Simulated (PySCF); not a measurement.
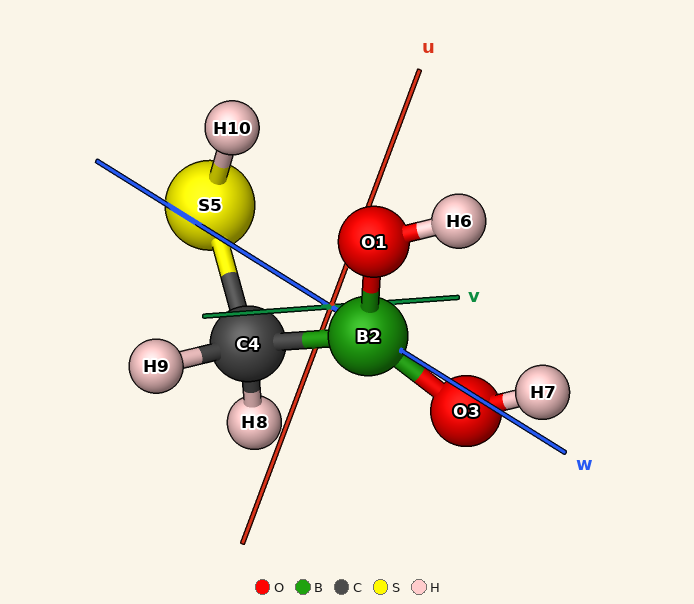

The lines u, v and w are the principal axes of the static dipole polarisability. Geometry: a frame of a GFN2-xTB molecular-dynamics simulation, not a minimum. Level of theory: PBE0/def2-SVPD (PySCF 2.14.0).

> Along which axis is the molecule most polarisable, and along which least?

Most along w (close to the long direction O3···S5), least along v.

> Give the three principal values.

u 55.2, v 50.3, w 68.9 bohr³; mean 58.2, anisotropy 16.7 bohr³.

The TDDFT PBE0/def2-SVPD run behind this (10 atoms in its input) took 33 s of wall time on one thread (processor not recorded).
